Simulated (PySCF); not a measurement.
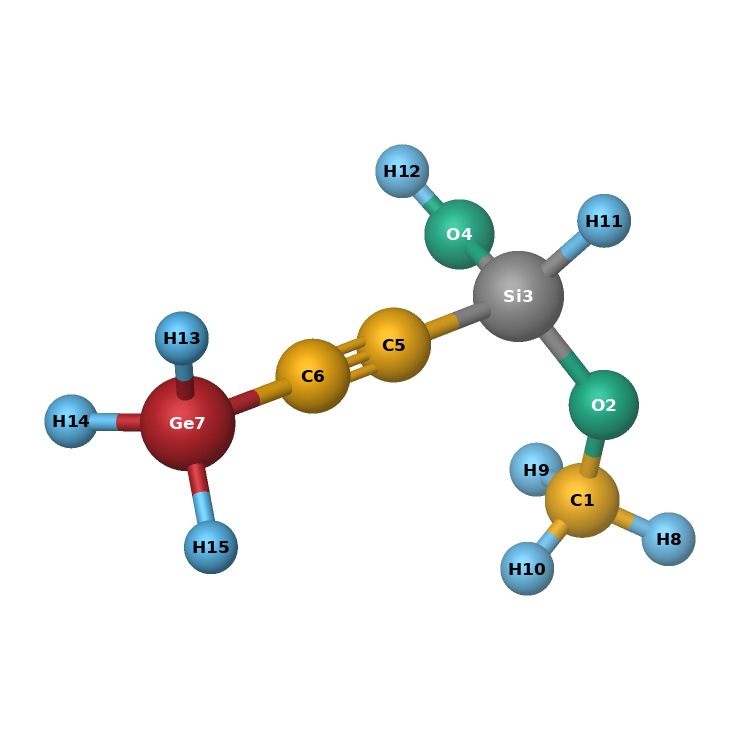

Computed geometry: GFN2-xTB optimisation. No frequency run is at hand to confirm it as a minimum. Method: B3LYP/pcJ-1 (pcSseg-1 on Ge) indirect spin-spin coupling, non-relativistic, gas phase (PySCF 2.14.0). Isotopes: 13C, 1H, 17O, 29Si.

Give the spin–spin coupling constants of these pairs, with the number of bonds between them: O2/Si3, Si3/C5, Si3/O4, Si3/H11, C1/Si3, Si3/C6, Si3/H12, Si3/H9, Si3/H8.

```csv
pair,bonds apart,J (Hz)
"O2, Si3",1,−23.4
"Si3, C5",1,−101.6
"Si3, O4",1,−18.0
"Si3, H11",1,−305.3
"C1, Si3",2,3.8
"Si3, C6",2,−19.5
"Si3, H12",2,−6.1
"Si3, H9",3,−2.9
"Si3, H8",3,−14.1
```

The geometry is semi-empirical. Around Ge, Si such bond lengths and angles can be off by a tenth of an ångström or more and by several degrees, and values that hang on the shape move with them.

Cost: the PySCF run behind this (15 atoms in its input) took 2.2 min (wall time) on one thread of Arm Neoverse V1, with a peak memory of 1.4 GiB. The host was shared with other jobs, which can slow a run.
